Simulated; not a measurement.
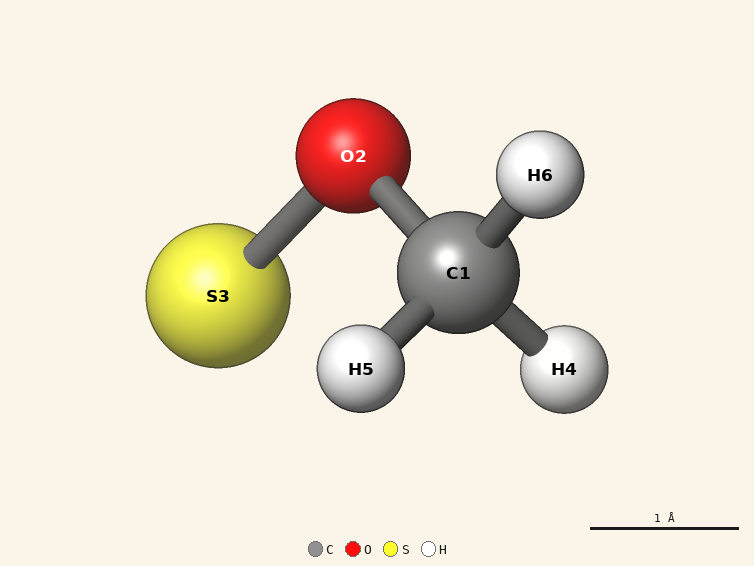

Orthographic view with a scale bar. Charge −1, singlet. The computed structure is the end point of a PBE0-D4/def2-TZVPD optimisation. No frequency run is at hand to confirm it as a minimum.

Give an XYZ file in the frame of the picture: x to the right, y up, z towards the viewer, origin at the mean of the atomic positions.

```xyz
6
CH3OS
C    0.29   0.00   0.36
O   -0.42   0.79  -0.53
S   -1.34  -0.16  -1.66
H    1.01  -0.66  -0.16
H   -0.37  -0.65   0.95
H    0.84   0.67   1.04
```

Time and hardware: the PBE0-D4/def2-TZVPD relaxation behind this (6 atoms in its input) took 15 s (wall time) on 2 threads of Arm Neoverse V1. The host was shared, so the time is rough. The program was a development build.
